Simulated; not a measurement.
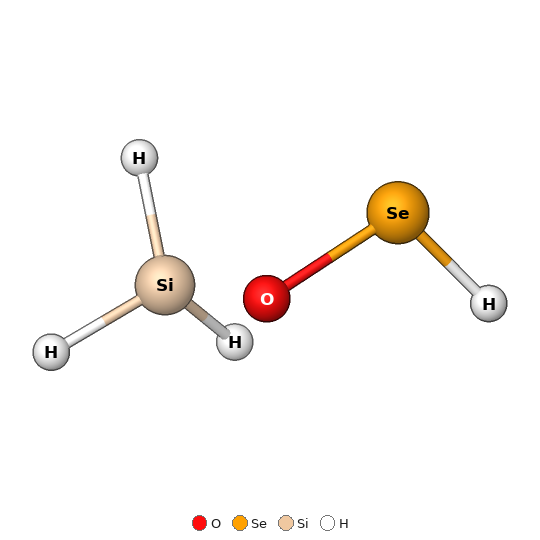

Starting geometry of the run.

Input:

```yaml
crystal:
  periodic: [false, false, false]
  atoms:
    - {symbol: O, position_ang: [-0.011402, -1.440177, 0.542724]}
    - {symbol: Se, position_ang: [-1.561994, -1.319754, -0.397793]}
    - {symbol: Si, position_ang: [0.803938, 0.618193, -0.017983]}
    - {symbol: H, position_ang: [-2.598484, -0.798863, 0.568883]}
    - {symbol: H, position_ang: [0.984266, 0.738578, -1.485122]}
    - {symbol: H, position_ang: [-0.105455, 1.691034, 0.459456]}
    - {symbol: H, position_ang: [2.113512, 0.699763, 0.680163]}
basis:
  gaussian: {orbitals: def2-SVP}
hamiltonian: {xc: pbe, dispersion: d4}
relax: {f_tol: 0.03, max_steps: 250}
```

Command:

```sh
dft run in.yaml --threads 2 --pin off --events-out ev --progress --plain --max-ram 4352MiB
```

What the program printed (its end):

```
917 factors; their error is unknown
mean field -75310.87949266 eV, -2767.6237738078 hartree, gradient 1.3e-5 eV, S^2 0.000000; 1 other end points of the search recorded, 0 dependent functions left out
the calculation of the forces begins
reference -75310.87952358 eV, -2767.6237749440 hartree; 30, 30 occupied and 54, 54 virtual orbitals, 917 factors
Total energy: -75311.01883361 eV, -2767.6288944931 hartree
Atom 0 at     0.058667    -1.009937     0.393966 Å, force    -0.005188    -0.000985    -0.003811 eV/Å
Atom 1 at    -1.551613    -1.395065    -0.421345 Å, force     0.002287    -0.000629     0.004464 eV/Å
Atom 2 at     0.722922     0.509791     0.008245 Å, force     0.002789    -0.007473     0.004377 eV/Å
Atom 3 at    -2.418883    -0.744311     0.610481 Å, force     0.000032    -0.000481    -0.001562 eV/Å
Atom 4 at     0.951746     0.658964    -1.471010 Å, force     0.000878     0.003176    -0.001415 eV/Å
Atom 5 at    -0.169281     1.625903     0.484607 Å, force     0.000060     0.004103    -0.000390 eV/Å
Atom 6 at     2.030823     0.543430     0.745385 Å, force    -0.000858     0.002289    -0.001663 eV/Å
Dipole moment:    -0.214386     0.156198    -0.061137 e Å
```

Cost: the run behind this (7 atoms in its input) took 11 s (wall time) on 2 threads of Arm Neoverse V2. The host was shared, so the time is rough. The program was a development build.
